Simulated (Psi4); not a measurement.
**CHClFN (SMILES [H]/N=C(/F)Cl) at wB97M-V/def2-SVPD**

Aim: the vertical ionisation energy of CHClFN at wB97M-V/def2-SVPD, from 2 runs. The job is set up through a Python script.

The calculation is run with Psi4 1.11.

1 further run of the same task is left out (set aside as unsound or not needed).

### 1 Starting point

CHClFN has 5 atoms, charge 0, and is taken as a singlet. As SMILES, `[H]/N=C(/F)Cl`. Geometry: relaxed at PBE0-D4/def2-TZVP.

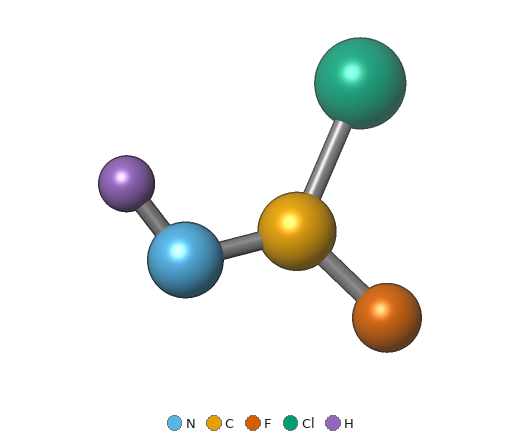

Viewed from a chosen angle; nitrogen blue, carbon amber, fluorine orange, chlorine teal, hydrogen purple.

### 2 A single-point energy at wB97M-V/def2-SVPD

calc.py reads:

```python
import psi4

psi4.set_memory(1600000000)
psi4.set_num_threads(1)
psi4.core.set_output_file('output.dat', False)

geom = psi4.geometry("""
0 1
N      0.321100     0.940500     0.274400
C      0.137900    -0.274600     0.128500
F      0.810300    -1.157400     0.832100
Cl    -0.953500    -1.081700    -0.943200
H     -0.266000     1.499600    -0.333300
symmetry c1
no_reorient
no_com
""")

psi4.set_options({
    'basis': 'def2-SVPD',
    'puream': True,
    'e_convergence': 1e-09,
    'd_convergence': 1e-08,
    'scf_type': 'pk',
    'dft_radial_points': 99,
    'dft_spherical_points': 590,
})

energy_value, wavefunction = psi4.energy('wb97m-v', return_wfn=True)
print(f'total energy {energy_value:.8f} hartree = {energy_value * 27.211386:.5f} eV')
```

On the command line:

```sh
$ python calc.py
```

output.dat:

```text
[...]
  Running in c1 symmetry.
[...]
  Nuclear repulsion =  151.881150953769293
[...]
  Multiplicity = 1
[...]
  Nalpha       = 20
  Nbeta        = 20
[...]
    Number of basis functions: 98
[...]
   @RKS iter   1:  -652.97607206994940   -1.21275e-01   6.27002e-03 DIIS/ADIIS
[...]
   @RKS iter  12:  -653.13872523551959   -1.77351e-11   7.54950e-09 DIIS
[...]
    Orbital Energies [Eh]
    ---------------------
    Doubly Occupied:
       1A   -101.900316     2A    -24.978866     3A    -14.545429
       4A    -10.559834     5A     -9.697711     6A     -7.410014
       7A     -7.400773     8A     -7.400150     9A     -1.406938
      10A     -1.088538    11A     -1.002733    12A     -0.774362
      13A     -0.685888    14A     -0.646284    15A     -0.643395
      16A     -0.558897    17A     -0.499954    18A     -0.473734
      19A     -0.427015    20A     -0.423356
[...]
  @RKS Final Energy:  -653.13872523551959
   => Energetics <=
    Nuclear Repulsion Energy =            151.8811509537692928
    One-Electron Energy =               -1200.8791511606268614
    Two-Electron Energy =                 434.2372814388281199
    DFT Exchange-Correlation Energy =     -38.5416692352313746
    Empirical Dispersion Energy =           0.0000000000000000
    VV10 Nonlocal Energy =                  0.1636627677411925
    Total Energy =                       -653.1387252355194732
[...]
 Multipole Moments:
 ------------------------------------------------------------------------------------
     Multipole            Electronic (a.u.)      Nuclear  (a.u.)        Total (a.u.)
 ------------------------------------------------------------------------------------
 L = 1.  Multiply by 2.5417464519 to convert [e a0] to [Debye]
 Dipole X            :         11.0691981          -11.5418803           -0.4726822
 Dipole Y            :         42.3927508          -42.2731734            0.1195774
 Dipole Z            :         11.2128748          -11.6917355           -0.4788607
 Magnitude           :                                                    0.6833994
[...]
```

Standard output:

```text
total energy -653.13872524 hartree = -17772.80996 eV
```

It took 1.8 min on 1 thread of Intel Xeon Platinum 8259CL at 2.50GHz (Skylake/Cascade Lake), shared host; peak memory 0.84 GiB.

### 3 The doublet cation

calc.py reads:

```python
import psi4

psi4.set_memory('1600 MB')
psi4.set_num_threads(1)
psi4.set_output_file('psi4.out', False)

m = psi4.geometry("""
1 2
N      0.60679106     1.77728742     0.51854085
C      0.26059323    -0.51891879     0.24282981
F      1.53124508    -2.18716902     1.57244111
Cl    -1.80185386    -2.04411675    -1.78238968
H     -0.50266715     2.83383330    -0.62984572
units bohr
symmetry c1
""")

psi4.set_options({
    'basis': 'def2-SVPD',
    'reference': 'uks',
    'puream': True,
    'e_convergence': 1e-09,
    'd_convergence': 1e-08,
    'scf_type': 'pk',
    'dft_radial_points': 99,
    'dft_spherical_points': 590,
    'maxiter': 200,
})

e, wfn = psi4.energy("wb97m-v", return_wfn=True)
print('E =', round(e, 9))
```

On the command line:

```sh
$ python calc.py
```

psi4.out:

```text
[...]
  Running in c1 symmetry.
[...]
  Nuclear repulsion =  151.881150928917663
[...]
  Multiplicity = 2
[...]
  Nalpha       = 20
  Nbeta        = 19
[...]
    Number of basis functions: 98
[...]
   @UKS iter   1:  -652.51826400698371    3.36534e-01   6.09700e-03 DIIS/ADIIS
[...]
   @UKS iter  19:  -652.70534574178600   -7.61702e-12   7.92468e-09 DIIS
[...]
   @S^2 Observed:                7.625005365E-01
[...]
    Orbital Energies [Eh]
    ---------------------
    Alpha Occupied:
       1A   -102.174718     2A    -25.231555     3A    -14.922338
       4A    -10.856991     5A     -9.968502     6A     -7.683510
       7A     -7.671784     8A     -7.669992     9A     -1.657097
      10A     -1.414327    11A     -1.274768    12A     -1.050061
      13A     -0.969515    14A     -0.935092    15A     -0.903060
      16A     -0.830390    17A     -0.787768    18A     -0.775316
      19A     -0.710587    20A     -0.705461
    Alpha Virtual:
      21A     -0.221808    22A     -0.163524    23A     -0.135579
      24A     -0.073391    25A     -0.057966    26A     -0.057499
[...]
  @UKS Final Energy:  -652.70534574178600
   => Energetics <=
    Nuclear Repulsion Energy =            151.8811509289176627
    One-Electron Energy =               -1189.7560855510851070
    Two-Electron Energy =                 423.3557099674032429
    DFT Exchange-Correlation Energy =     -38.3470773600519834
    Empirical Dispersion Energy =           0.0000000000000000
    VV10 Nonlocal Energy =                  0.1609562730303499
    Total Energy =                       -652.7053457417858908
[...]
 Multipole Moments:
 ------------------------------------------------------------------------------------
     Multipole            Electronic (a.u.)      Nuclear  (a.u.)        Total (a.u.)
 ------------------------------------------------------------------------------------
 L = 1.  Multiply by 2.5417464519 to convert [e a0] to [Debye]
 Dipole X            :          0.0587464           -0.2795380           -0.2207916
 Dipole Y            :         -1.5660355            2.9324337            1.3663982
 Dipole Z            :          0.1083576           -0.3731755           -0.2648179
 Magnitude           :                                                    1.4092272
[...]
```

Standard output:

```text
E = -652.705345742
```

Run time: 3 min. Hardware: 1 thread of Intel Xeon Platinum 8259CL at 2.50GHz (Skylake/Cascade Lake), shared host; peak memory 0.85 GiB.

### 4 Summary of results

At wB97M-V/def2-SVPD:

| quantity | value |
| --- | --- |
| singlet CHClFN: total energy | -653.13873 Eh |
| singlet CHClFN: dipole moment | 1.74 D |
| singlet CHClFN: HOMO energy | -11.52 eV |
| singlet CHClFN: LUMO energy | 1.50 eV |
| singlet CHClFN: HOMO–LUMO gap | 13.02 eV |
| doublet cation: total energy | -652.70535 Eh |
| doublet cation: HOMO energy (highest over α and β) | -18.89 eV |
| doublet cation: LUMO energy (lowest over α and β) | -11.91 eV |
| doublet cation: ⟨S²⟩ | 0.763 |
| vertical ionisation energy (to the doublet cation) | 11.793 eV |

**Reading.** Removing an electron at fixed nuclei costs 11.79 eV (1138 kJ/mol). −ε(HOMO) before ionisation, 11.52 eV, is 0.27 eV below this ionisation energy.
